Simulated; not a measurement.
**Na(110) slab, 5 layers: a soft mode frozen in**

Which phase does Na(110) slab, 5 layers fall into along its unstable mode, and how much energy does it gain?

Program: an electronic-structure code. Level of theory: DFT PBEsol, scalar-relativistic, plane waves, PAW; PAW set soft_1. Results are calculated unless marked as measured.

**1. The structure**

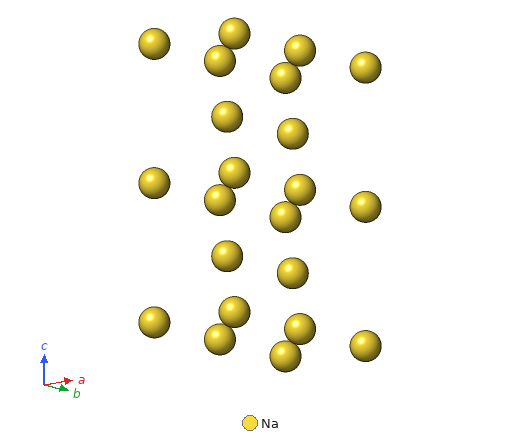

The cell as given, from a free direction (sodium yellow). 1×2×1 cells are drawn. Some periodic images of atoms are drawn too.

The cell holds 5 atoms: 5 Na. Its edges and angles: a = 3.620 Å, b = 3.620 Å, c = 47.729 Å, α = 90.0°, β = 90.0°, γ = 65.2°. It derives from Na. Vacuum lies along c.

**2. The dispersion**

The cell comes from relaxations at this level that are not shown. Stability and thermal properties need the whole zone. Linear response on a 2×2×1 q mesh gives force constants as far as a supercell of that size would.

The input, input.yaml:

```yaml
crystal:
  lattice:
    - [1.9495256958, 3.0498206452, 0.0]
    - [-1.9495256958, 3.0498206452, 0.0]
    - [0.0, 0.0, 47.728533196]
  atoms:
    - { symbol: Na, position: [0.0, 0.0, 0.1352790519] }
    - { symbol: Na, position: [0.5, 0.5, 0.1982831637] }
    - { symbol: Na, position: [0.0, 0.0, 0.2615233313] }
    - { symbol: Na, position: [0.5, 0.5, 0.3247634989] }
    - { symbol: Na, position: [0.0, 0.0, 0.3877676107] }
  periodic: [true, true, false]
kpoints:
  mp_grid: { grid: [12, 12, 1] }
hamiltonian:
  xc: pbesol
  pseudopotentials: { kind: paw, paw: { folder: soft_1 }, xc_functional: pbe }
scf:
  occupations: { method: methfessel_paxton, width: 0.2 }
output:
  eigenvalues: true
phonons:
  method: dfpt
  qmesh: [2, 2, 1]
  temperatures: { t_max: 1000, t_step: 50 }
  qpath:
    path: [[0.0, 0.0, 0.0], [0.5, 0.5, 0.0], [0.64784742, 0.35215258, 0.0]]
    npoints: 10
```

On the command line:

```sh
$ dft run input.yaml --threads 4 --pin off --max-ram 16384MiB --backend cpu --events-out ev --progress --plain --runs-dir out
```

Numbers of over 12 decimals in the logs are rounded to 6 here.

The log of the run:

```text
Warning: crystal.symmetry: narrowed to the stabiliser of the run's FFT grids — unitary ops 8 → 4. A phonons.method: dfpt run fills in the rows of the dynamical matrix that it does not solve by its symmetry operations, which is exact only for operations that map its FFT grids onto themselves: filled in by any other, the frequencies could depend on the order in which like atoms are typed, or, by more than the grids' own error, on where the crystal sits among the grids' points. Excluded: 4 operations. The run can therefore solve more perturbations, solve them on more k-points, or both, and cost more. [rest of the remark cut]
Engine: dft, aarch64-unknown-linux-gnu
Pseudopotentials: kind: paw
Pseudopotential: Na, paw, valence charge 9, recommended cutoff 420 eV (normal), soft_1/Na.paw
Functional definition: PBEsol
  exchange = pbesol_x
  correlation = pbesol_c
Crystal: 5 atoms, lattice volume = 567.559 Å³
Basis set: ecut = 420 eV, 10979 PW (Γ), exchange–correlation on 50×50×640 points (8 copies of the dense FFT grid, shifted against one another)
Bands: 28, of which v1, the nominal top of the filled ones, is band 23 counted from 1 (22 counted from 0)
Symmetry: 8 space group operations
k-points: 43 of 144 (irreducible under 4 space group operations)
Non-local potential: Na, projectors of the file, l = 0: 3, l = 1: 2, l = 2: 1
PAW form: soft (Blöchl's): semilocal exchange-correlation on the pseudo side does not see the compensation charge
PAW frozen core: Na, regenerated for the run's functional, and the local potential with it (the file was generated under x = pbe(κ = 0.804, μ = 0.219515), c = pbe(β = 0.066725))
PAW one-centre angular grid: Na, 110 points (default); XC on 64 Gauss nodes
Initial density: superposition of atomic densities (neutral atoms: chi_scale 0, normalization atom)
Initial wavefunctions: pseudopotential atomic-orbital guess
Functional: x = pbesol(κ = 0.804, μ = 0.123457), c = pbesol(β = 0.046)
SCF iter   1: F=—  HF=-7379.187926 eV  |F-HF|=—  |Δ(HF+E_count)|=         —  Δρ=4.30e-3  dr2=1.93e0  ethr=3.10e-3  ⟨swp⟩=10.5  Hψ=6716  notcnv=0
preconditioner: auto → LDOS  [metal: Δε(μ)=0.032 eV  Ē_g=3.229 eV  σ=0.200 eV  W_gap=0.14  n_scr=26 (ndim 8)  ℏωp=3.5 eV  f_vac=0.642  D(μ)=3.06/eV (n_scr^D=14)  β→1.0]
SCF iter   2: F=—  HF=-7378.995503 eV  |F-HF|=—  |Δ(HF+E_count)|=   1.92e-1  S|Δr|=    0.00e0  Δρ=2.87e-3  dr2=2.96e-2  ethr=3.10e-3  ⟨swp⟩=2.5  Hψ=1762  notcnv=0  defer=17
SCF iter   3: F=—  HF=-7378.994244 eV  |F-HF|=—  |Δ(HF+E_count)|=   1.26e-3  S|Δr|=    0.00e0  Δρ=2.03e-3  dr2=1.16e-2  ethr=6.59e-5  ⟨swp⟩=2.0  Hψ=2249  notcnv=0  defer=17
SCF iter   4: F=—  HF=-7378.987522 eV  |F-HF|=—  |Δ(HF+E_count)|=   6.72e-3  S|Δr|=    0.00e0  Δρ=1.79e-4  dr2=5.44e-4  ethr=2.58e-5  ⟨swp⟩=2.0  Hψ=2075  notcnv=0  defer=17
SCF iter   5: F=—  HF=-7378.987569 eV  |F-HF|=—  |Δ(HF+E_count)|=   4.64e-5  S|Δr|=    0.00e0  Δρ=3.74e-5  dr2=3.23e-5  ethr=1.21e-6  ⟨swp⟩=1.9  Hψ=1323  notcnv=0  defer=17
SCF iter   6: F=—  HF=-7378.987575 eV  |F-HF|=—  |Δ(HF+E_count)|=   6.30e-6  S|Δr|=    0.00e0  Δρ=9.25e-6  dr2=1.91e-6  ethr=7.18e-8  ⟨swp⟩=1.9  Hψ=1312  notcnv=0  defer=17
SCF iter   7: F=—  HF=-7378.987613 eV  |F-HF|=—  |Δ(HF+E_count)|=   3.76e-5  S|Δr|=    0.00e0  Δρ=3.24e-6  dr2=7.39e-8  ethr=4.24e-9  ⟨swp⟩=2.0  Hψ=1337  notcnv=0  defer=15
SCF iter   8: F=—  HF=-7378.987613 eV  |F-HF|=—  |Δ(HF+E_count)|=   9.95e-8  S|Δr|=    0.00e0  Δρ=2.41e-6  dr2=1.61e-8  ethr=1.64e-10  ⟨swp⟩=2.5  Hψ=2041  notcnv=0  defer=15
SCF iter   9: F=—  HF=-7378.987613 eV  |F-HF|=—  |Δ(HF+E_count)|=   6.93e-9  S|Δr|=    0.00e0  Δρ=3.01e-7  dr2=4.68e-10  ethr=3.57e-11  ⟨swp⟩=2.0  Hψ=1982  notcnv=0  defer=15
SCF iter  10: F=—  HF=-7378.987613 eV  |F-HF|=—  |Δ(HF+E_count)|=   3.98e-9  S|Δr|=    0.00e0  Δρ=4.47e-8  dr2=2.35e-11  ethr=1.04e-12  ⟨swp⟩=2.2  Hψ=2043  notcnv=0  defer=15
SCF iter  11: F=-7378.987613 eV  HF=-7378.987613 eV  |F-HF|=1.09e-10  |Δ(HF+E_count)|=  2.78e-10  S|Δr|=    0.00e0  Δρ=7.11e-9  dr2=3.26e-13  ethr=1.00e-12  ⟨swp⟩=12.0  Hψ=6408  notcnv=0
SCF 1 converged in 11 iterations: F = -7378.987613 eV  dr2 = 3.26e-13
  greatest PAW one-centre occupation: 0.999 electrons in one spin orbital (limit 2), on the Na atom at site 4 (counted from 0), in its partial waves of l = 0
phonons: the bands overlap, so this run is a metal and interpolates without the dipole-dipole term. If the crystal is really an insulator or semiconductor, its LO-TO splitting is missing
NSCF: frozen V_eff on 43 k-points
WARN: eigensolver did not converge (k=25): 1 band(s) unlocked after 2 eigensolves, warm-restarted (20 sweeps on the last) at ethr=1.18e-12 eV (storage-precision floor; scheduled 1.00e-12 eV) (lowest unlocked band 27, counted from 0; max residual 9.19e-6 eV among the unlocked bands, 9.19e-6 eV over every band; other slots of this pass that fall short are told together in one closing line; warning suppressed until the next SCF loop or pass starts)
WARN: eigensolver did not converge in 4 slots of this pass, the one above among them; of largest residual over every band (k=29): 1 band(s) unlocked (lowest unlocked band 27, counted from 0; max residual 4.13e-5 eV among the unlocked bands, 4.13e-5 eV over every band); of lowest unlocked band (k=25): band 27
NSCF: frozen V_eff on 43 k-points
DFPT response loops at q = (0, 0, 0) (fractional): preconditioner auto → none (partly filled bands, converged f_vac=0.650); β = 0.50; Broyden in place of MSR1
NSCF: frozen V_eff on 148 k-points
DFPT response loops at q = (0, -0.5, 0) (fractional): mixed as the last ones told, above
NSCF: frozen V_eff on 86 k-points
DFPT response loops at q = (-0.5, -0.5, 0) (fractional): mixed as the last ones told, above
SCF converged after 11 iterations
Stability not checked: this state was not tested for a lower state beside it, because cold or Methfessel-Paxton smearing, or corrected tetrahedra, fill the levels in a way that the test cannot read (fill_not_monotonic; see scf.lower_state_search)
Free energy (F): -7378.987613 eV
Harris-Foulkes:  -7378.987613 eV  (|F-HF|=1.09e-10)
Internal energy: -7378.987279 eV  (E = F + TS)
E sigma→0 (E₀):  -7378.987529 eV
Entropy (-TS):   -0.000333 eV (-0.067 meV/atom)
Fermi energy:    -2.936041 eV
--- Per-component energies (eV) ---
  E_band       = -1412.290737
  E_kinetic    = 564.738192
  E_local      = -115726.548129  (includes V_loc(G=0)·N_el)
  E_nonlocal   = 1393.190070
  E_hartree    = 56538.434697
  E_xc         = -177.961560
  E_vxc        = -230.083401  (∫ρ·V_xc dr)
  E_paw        = -1418.369212  (= ΣΔE_a)
  E_vpaw       = -490.456860  (= ΣTr[D̂ρ^β])
  E_aug_tail   = 0.000105  (compensation charges beyond the density's cutoff)
  E_ewald      = 51447.255089
  E_core_change = 0.273469  (= ΣΔE_core)
  E_smearing   = -0.000333  (= −TS)
  E_closure    = 0.000000  (closes the sum)
  Σ components = -7378.987613   (vs F -7378.987613, Δ=0.00e0)
--- Band table (eV; the first three rows and the last of 43) ---
  k-point 0: bands = [... 19 lower, -27.6861, -6.1511, -5.7906, -5.1551, -4.2916, -3.2581, -2.3495, -1.0770, ... 1 higher]
  k-point 1: bands = [... 19 lower, -27.6871, -6.0514, -5.6915, -5.0569, -4.1945, -3.1623, -2.2587, -0.9826, ... 1 higher]
  k-point 2: bands = [... 19 lower, -27.6891, -5.7534, -5.3952, -4.7633, -3.9043, -2.8762, -1.9860, -0.7031, ... 1 higher]
  k-point 42: bands = [... 19 lower, -27.6965, -2.3388, -2.0214, -1.8821, -1.5161, -1.4428, -0.8867, -0.6319, ... 1 higher]
--- Phonons (Γ-DFPT): 15 representative perturbations + reference (Σ response iterations 63) ---
  ASR residual: 2.510e-5 → 0.000e0 eV/Å²; symmetrization residual: 8.411e-6 eV/Å²
  The last average, over the group as it would stand without the narrowing to the FFT grids, took up to 1.659e-6 eV/Å² of the zone centre's force constants
  ASR residual per site (eV/Å²): 1.79e-5 2.50e-5 1.22e-5 2.51e-5 1.23e-5
  Γ frequencies (cm⁻¹): -23.85 -20.41 -14.76 -7.65 0.00 0.00 0.00 25.55 42.83 49.00 67.45 78.58 78.62 107.31 129.68
--- Phonons (arbitrary-q DFPT): 3 irreducible q on the 2×2×1 mesh ---
  q = [0.0000, 0.0000, 0.0000] (star 1, of the zone-centre solve; hermiticity 2.16e-5, symmetrization 5.37e-12, taken by the last average 2.13e-6): -23.85 -20.41 -14.76 -7.65 -0.00 -0.00 0.00 25.55 42.83 49.00 67.45 78.58 78.62 107.31 129.68
  q = [0.0000, -0.5000, 0.0000] (star 2, 15 solved perturbations on 74 of 144 k-point pairs; hermiticity 3.03e-5, symmetrization 5.02e-8, taken by the last average 5.28e-6): 43.10 47.24 51.69 56.22 63.09 76.24 77.69 91.41 92.85 93.44 123.75 127.17 128.12 131.95 133.59
  q = [-0.5000, -0.5000, 0.0000] (star 1, 15 solved perturbations on 43 of 144 k-point pairs; hermiticity 2.35e-5, symmetrization 2.45e-8, taken by the last average 4.17e-6): -24.52 30.88 75.60 80.97 86.93 97.13 105.70 107.94 115.47 126.29 126.40 128.00 128.04 132.45 134.49
  sum rule: each row above includes the acoustic sum rule's correction from the zone centre's row sums; it moved no ω² by more than (0.54 cm⁻¹)²
  mesh force constants: q→R imaginary residual 9.99e-18; ASR residual 2.510e-5 → 0.000e0 eV/Å²; symmetrization residual 5.551e-17 eV/Å²
  interpolated dispersion: 21 rows × 15 modes
  density of states and harmonic sums: on the 20×20×1 q-mesh, interpolated from the force constants of a 2×2×1 supercell (no non-analytic term)
  largest difference from the sums on the solved wave vectors: F 4.15e-1 eV, S 5.65e-4 and C_V 1.50e-4 eV/K
  zero-point energy: 0.077824 eV/cell   skipped modes (ω ≤ 0): 38, of them read as no rigid motion or as one in doubt: 35 (2.475e-1 modes/cell left out, lowest -24.52 cm⁻¹)   left out of the sums: 1.70e-2 of the cell's modes: C_V's classical limit lies that fraction below 3 k_B per atom; for a crystal, a wire or a layer, F and S can be off by more, and a phonons.interpolated_qmesh denser along its periods is the remedy for the sampling
```

Run time: 24 min. Hardware: 4 threads of Arm Neoverse V1, shared host; peak memory 3.2 GiB; 1.6 h of CPU time.

Numbers from this step:

- gap on the k-mesh: 0 eV
- sum-rule residual before enforcement: 2.51e-5 eV/Å²
- lowest frequency on the path: -24.52 cm⁻¹
- point group: mmm
- highest frequency on the path or at a solved wavevector: 134.5 cm⁻¹
- area per atom: 2.378 Å²
- highest optical mode at the zone centre (no LO-TO term): 129.7 cm⁻¹
- lowest optical zone-centre mode: -23.85 cm⁻¹
- lowest mode on the q mesh (acoustic modes at Γ apart): -24.52 cm⁻¹

Frequencies (cm⁻¹) solved at each irreducible wavevector; negative means imaginary. Frequencies by wavevector, by row:

```csv
q in reciprocal lattice units,star,mode 1,mode 2,mode 3,mode 4,mode 13,mode 14,mode 15
0 0 0,1,-23.9,-20.4,-14.8,-7.7,78.6,107.3,129.7
0 -0.5 0,2,43.1,47.2,51.7,56.2,128.1,131.9,133.6
-0.5 -0.5 0,1,-24.5,30.9,75.6,81,128,132.4,134.5
```

Interpolated from a 2×2×1 q mesh, rough between the solved points. The phonon branches at the labelled points (cm⁻¹):

```csv
point,branch 1,branch 2,branch 3,branch 4,branch 12,branch 13,branch 14,branch 15
Γ,-24,-20,-15,-8,79,79,107,130
Y,-24,31,76,81,128,128,132,134
C0,45,48,65,84,118,120,124,125
```

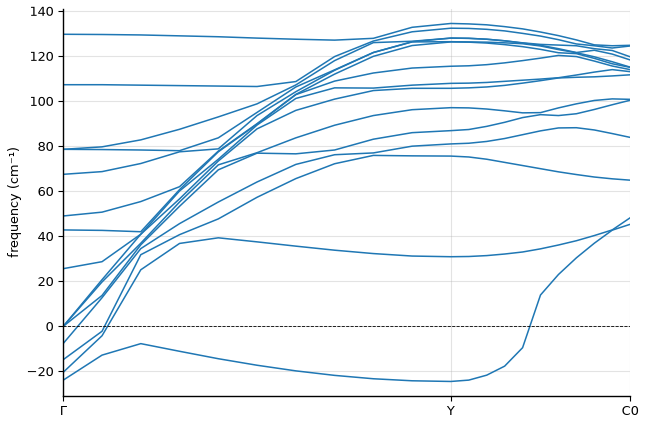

Phonon branches along the path.

Symmetry leaves 3 wavevectors to solve. The lowest mode among them, the acoustic zeros apart, lies at q = (-0.5, -0.5, 0) and is imaginary, 24.5i cm⁻¹, so the energy falls along it.

**3. The mode frozen in, largest atomic shift 0 Å**

The mode followed lies at q = (-0.5, -0.5, 0) with frequency 24.5i cm⁻¹, the softest among the wavevectors solved. At small amplitude the distorted cell has space group no. 59 by a symmetry search on the positions. The undistorted cell that holds it gives the zero of energy on the same k mesh.

System of this step: Na(110) slab, 5 layers. The cell holds 10 atoms: 10 Na. Cell: a = 3.899 Å, b = 6.100 Å, c = 47.729 Å, α = 90.0°, β = 90.0°, γ = 90.0°. It derives from Na. Vacuum lies along c.

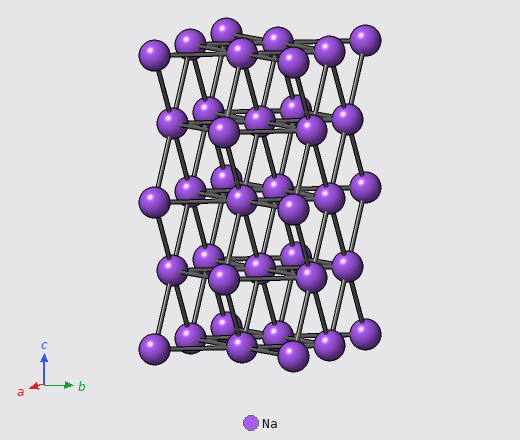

The cell of this step (sodium purple). 2×1×1 cells are drawn. Some periodic images of atoms are drawn too.

The input, input.yaml:

```yaml
crystal:
  lattice:
    - [3.8990513916, 0.0, 0.0]
    - [0.0, 6.0996412903, 0.0]
    - [0.0, 0.0, 47.728533196]
  atoms:
    - { symbol: Na, position: [0.0, 0.0, 0.1352790519] }
    - { symbol: Na, position: [0.5, 0.5, 0.1352790519] }
    - { symbol: Na, position: [0.0, 0.5, 0.1982831637] }
    - { symbol: Na, position: [0.5, 0.0, 0.1982831637] }
    - { symbol: Na, position: [0.0, 0.0, 0.2615233313] }
    - { symbol: Na, position: [0.5, 0.5, 0.2615233313] }
    - { symbol: Na, position: [0.0, 0.5, 0.3247634989] }
    - { symbol: Na, position: [0.5, 0.0, 0.3247634989] }
    - { symbol: Na, position: [0.0, 0.0, 0.3877676107] }
    - { symbol: Na, position: [0.5, 0.5, 0.3877676107] }
  periodic: [true, true, false]
kpoints:
  mp_grid: { grid: [10, 6, 1] }
hamiltonian:
  xc: pbesol
  pseudopotentials: { kind: paw, paw: { folder: soft_1 }, xc_functional: pbe }
scf:
  occupations: { method: methfessel_paxton, width: 0.2 }
output:
  forces: true
  stress: true
  eigenvalues: true
```

The log of the run:

```text
[...]
Crystal: 10 atoms, lattice volume = 1135.119 Å³
Basis set: ecut = 420 eV, 22235 PW (Γ), exchange–correlation on 54×90×640 points (8 copies of the dense FFT grid, shifted against one another)
Bands: 55, of which v1, the nominal top of the filled ones, is band 45 counted from 1 (44 counted from 0)
Symmetry: 16 space group operations
[...]
k-points: 24 of 60
[...]
k-point 1: bands = [... 41 lower, -5.6478, -5.0221, -4.1618, -3.3220, -3.1288, -2.9663, -2.3663, -2.2271, ... 6 higher]
  k-point 2: bands = [... 41 lower, -5.3042, -4.6817, -4.3155, -3.9529, -3.8250, -3.3424, -2.7960, -2.5005, ... 6 higher]
  k-point 23: bands = [... 41 lower, -2.6748, -2.6670, -2.6670, -2.3536, -2.3536, -2.3101, -2.3101, -1.9426, ... 6 higher]
  ° read free of the cell's end (the report's vacuum.weakly_bound_levels)
[key lines of the parts left out:]
SCF converged after 8 iterations
Free energy (F): -14757.998332 eV
Fermi energy:    -2.919507 eV
P = ½ c Tr σ = 0.0185 N/m
```

Run time: 26 s. Hardware: 4 threads; peak memory 2.2 GiB.

Numbers from this step:

```
energy from the undistorted cell : 0 meV/atom
```

**4. The mode frozen in, largest atomic shift 0.32 Å**

The atoms are moved along the unstable eigenvector, the largest shift by 0.32 Å, with the cell fixed.

The program solves this slab on a cell height of its own, 49.1 Å, in place of the one typed.

The input, input.yaml:

```yaml
crystal:
  lattice:
    - [3.8990513916, 0.0, 0.0]
    - [0.0, 6.0996412903, 0.0]
    - [0.0, 0.0, 47.728533196]
  atoms:
    - { symbol: Na, position: [0.0, 0.0, 0.1415622085] }
    - { symbol: Na, position: [0.5, 0.5, 0.1289958953] }
    - { symbol: Na, position: [0.0, 0.5, 0.1915785789] }
    - { symbol: Na, position: [0.5, 0.0, 0.2049877486] }
    - { symbol: Na, position: [0.0, 0.0, 0.2681344626] }
    - { symbol: Na, position: [0.5, 0.5, 0.2549122] }
    - { symbol: Na, position: [0.0, 0.5, 0.318058914] }
    - { symbol: Na, position: [0.5, 0.0, 0.3314680837] }
    - { symbol: Na, position: [0.0, 0.0, 0.3940507673] }
    - { symbol: Na, position: [0.5, 0.5, 0.3814844541] }
  periodic: [true, true, false]
kpoints:
  mp_grid: { grid: [10, 6, 1] }
hamiltonian:
  xc: pbesol
  pseudopotentials: { kind: paw, paw: { folder: soft_1 }, xc_functional: pbe }
scf:
  occupations: { method: methfessel_paxton, width: 0.2 }
output:
  forces: true
  stress: true
  eigenvalues: true
  write_density: true
  write_potential: true
  elf: true
  volumetric_format: npy
```

The log of the run:

```text
[...]
k-point 1: bands = [... 41 lower, -5.5922, -4.9682, -4.1132, -3.2692, -3.1048, -2.9027, -2.3172, -2.1740, ... 6 higher]
  k-point 2: bands = [... 41 lower, -5.2492, -4.6295, -4.2640, -3.8960, -3.7799, -3.2810, -2.7736, -2.4361, ... 6 higher]
  k-point 23: bands = [... 41 lower, -2.6210, -2.6146, -2.6146, -2.2965, -2.2965, -2.2550, -2.2550, -1.8806, ... 6 higher]
  ° read free of the cell's end (the report's vacuum.weakly_bound_levels)
[key lines of the parts left out:]
SCF converged after 8 iterations
Free energy (F): -14758.009374 eV
Fermi energy:    -2.870237 eV
P = ½ c Tr σ = -0.2061 N/m
```

The job ended after 39 s (4 threads; peak memory 2.3 GiB; 2.5 min of CPU time).

This step gave:

```yaml
energy_from_the_undistorted_cell: -1.089 meV/atom
```

The energy, extrapolated to zero smearing, is -1.09 meV/atom against the undistorted cell.

**5. Energy along the mode, all amplitudes (two of the runs are shown above)**

An imaginary frequency means negative curvature, so the energy should fall and then rise again as anharmonic terms take over.

Numbers from this step:

```yaml
depth_at_the_lowest_point_sampled: 1.089 meV/atom
largest_atomic_shift_at_that_point: 0.32 Å
```

The energy from the parent by largest atomic shift:

```csv
largest atomic shift (Å),energy from the parent (meV/atom)
0.000,0
0.040,-0.037
0.080,-0.143
0.140,-0.405
0.220,-0.826
0.320,-1.09
0.450,0.038
0.600,5.24
```

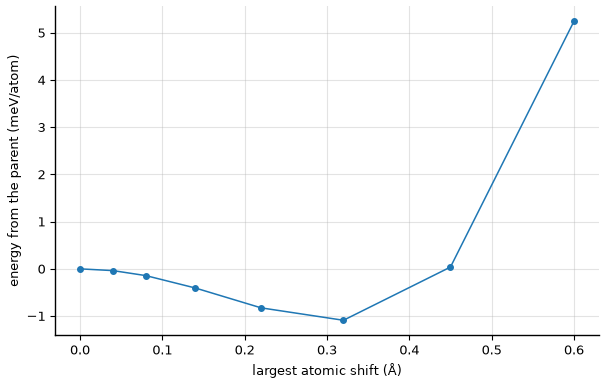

Energy from the parent against largest atomic shift.

Displacement at unit largest shift by atom:

```csv
atom,x (Å),y (Å),z (Å),size
Na1,0.00,0.00,0.94,0.94
Na2,0.00,0.00,-0.94,0.94
Na3,0.00,0.00,-1.00,1.00
Na4,0.00,0.00,1.00,1.00
Na5,0.00,0.00,0.99,0.99
Na6,0.00,0.00,-0.99,0.99
Na7,0.00,0.00,-1.00,1.00
Na8,0.00,0.00,1.00,1.00
Na9,0.00,0.00,0.94,0.94
Na10,0.00,0.00,-0.94,0.94
```

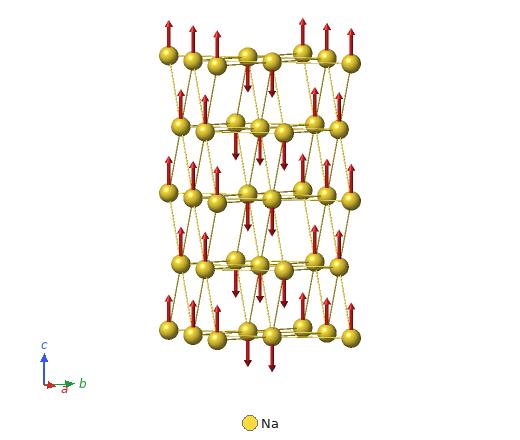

Displacement at unit largest shift as arrows, the longest 1 Å. 2×1×1 cells are drawn. Some periodic images of atoms are drawn too.

The lowest of the steps tried is at 0.32 Å, 1.09 meV/atom below the parent; the bottom of the well need not coincide with a step.

(Part 1 of 2 ends here.)

[Logs are printed without paths, hosts, clocks, repeated set-up lines and the standing remarks that a program may print on its own settings, such as how far it seeks lower states.]

[Hosts, paths, dates, database ids (printed as entryN), source tags and the programs' standing remarks are cut or masked in the printed files.]
